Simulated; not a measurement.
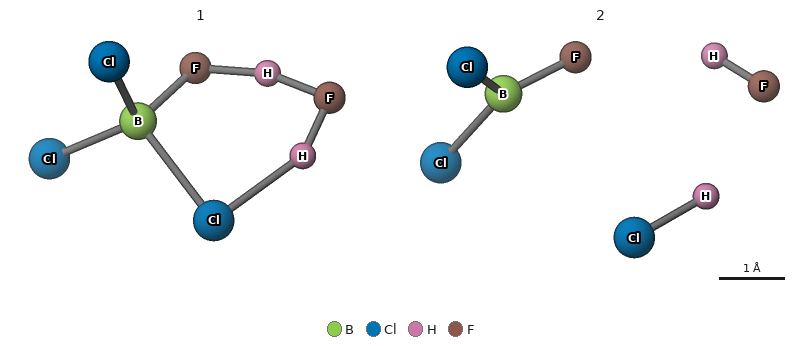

Two geometries of BH₂Cl₃F₂, drawn at one scale. One is the start of a relaxation, the other its converged end. A ball-and-stick model, seen at a tilt.

All numbers below come from RKS B3LYP-D4/STO-3G. Settings: no spin polarisation; force threshold 0.03 eV/Å; at most 50 steps.

Question: Which one is relaxed?

Answer: Structure 1 is the relaxed one. The run was meant to prepare an end point of a later path (reaction) calculation, from a guessed geometry; whether the relaxed structure still is that end point isn't judged here. Over 16 accepted moves (17 points after the start) the energy falls by 51.9 kcal/mol. Largest force component: 2.4 eV/Å at the start, 0.0067 eV/Å at the end. The line search rejected the trial step at point 8 of the run, counted from 0. An H atom moves most after the best rigid fit: 0.84 Å. Largest moves by element: H 0.84 Å, F 0.71 Å, B 0.69 Å, Cl 0.66 Å. Some distances before and after: B–Cl 3.156 → 2.012 Å, F–H 2.157 → 1.059 Å, F–H 2.175 → 1.171 Å, Cl–Cl 3.784 → 3.126 Å. New bonds form: B–Cl (3.16 → 2.01 Å), F–H (2.16 → 1.06 Å). Bond angles that change, for instance: Cl–B–F 119.6° → 109.0°, Cl–B–Cl 120.7° → 117.0°. Cost: 47 s on 1 thread of Arm Neoverse V1, with other jobs on the host, peak memory 0.11 GiB.

Limits of the set-up: STO-3G is a minimal basis, so the numbers are rough.
